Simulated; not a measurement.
# Simulated scanning tunnelling microscopy of Cu(100)-p(2x2)-Au, bridge site

Constant-current images of Cu(100)-p(2x2)-Au, bridge site, simulated with PBE, 12 × 12 k-points in the plane, at a sample bias of −0.4 V and +0.4 V. Heights count from the topmost atom.

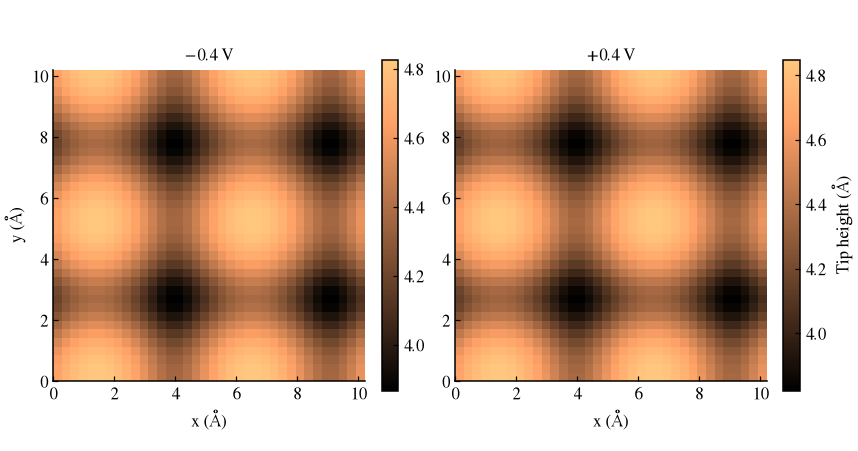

At −0.4 V, where electrons tunnel out of filled states of the sample, the tip stands highest over an Au atom of the outermost layer, and its height varies by 0.96 Å. At +0.4 V, where electrons tunnel into empty states of the sample, the tip stands highest over an Au atom of the outermost layer, and its height varies by 1.03 Å. Both polarities show the maximum at the same kind of site. The images rest on the density of states at the tip's centre (Tersoff–Hamann), without a real tip's shape or forces.

Run time: 3.6 min on 4 threads of Intel Xeon Platinum 8488C (Sapphire Rapids), shared host (SCF and DOS, PBE, Cu16Au, 17 atoms, k-mesh 12×12×1, cutoff 420 eV).
